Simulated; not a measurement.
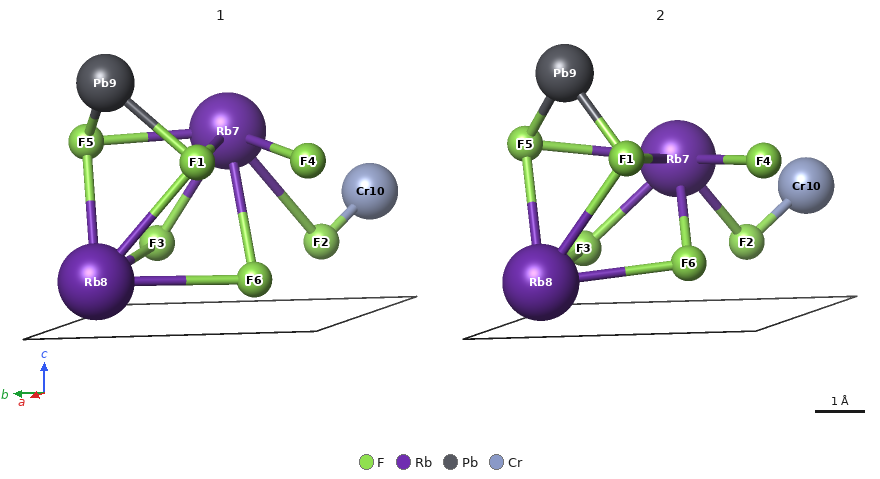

Two geometries of a slab of composition Rb2CrPbF6, drawn at one scale. One is the start of a relaxation, the other its converged end. A ball-and-stick model of the cell of the calculation, outlined in the plane, without the vacuum, seen slightly off an axis.

All numbers below come from DFT, PAW plane waves, PBE+U. Settings: plane-wave cutoff 420 eV; k-point mesh 4 × 4 × 1; occupations gaussian; smearing width 0.0268 eV; collinear spin; U = 4.96 eV on Cr d; atoms relaxed in a fixed cell; force threshold 0.03 eV/Å; at most 60 steps.

Which geometry has the lower energy?

Structure 2 is the relaxed one. After 7 accepted moves (8 points after the start) the energy has fallen by 1.948 eV per cell of the calculation. The largest force component goes from 3.9 to 0.01 eV/Å. 1 step only repeated the SCF at the same geometry. Rb7 moves most relative to the layer's centre: 0.62 Å at 20° to the normal (−c side). By element the largest moves are Rb 0.62 Å, Pb 0.53 Å, F 0.36 Å, Cr 0.24 Å. The lattice vectors keep their values. Some distances before and after: F2–Rb7 3.467 → 2.676 Å, F6–Rb7 3.473 → 2.747 Å, Rb8–Cr10 3.418 → 3.792 Å, F5–Cr10 2.446 → 2.083 Å. Bond angles that change, for instance: Rb7–F1–Pb9 77.2° → 106.0°, Rb7–F5–Pb9 91.4° → 107.8°, Pb9–F1–Cr10 177.3° → 162.3°.

Cost: the run behind this (10 atoms in its input) took 6.2 min on 2 threads of Intel Xeon Platinum 8259CL (Skylake/Cascade Lake), with a peak memory of 1.3 GiB. Launch command: `dft run input.yaml --threads 2 --pin off --max-ram 4096MiB --backend cpu --events-out ev --progress --plain --runs-dir out`. The host was shared, so the time is rough. The program was a development build.
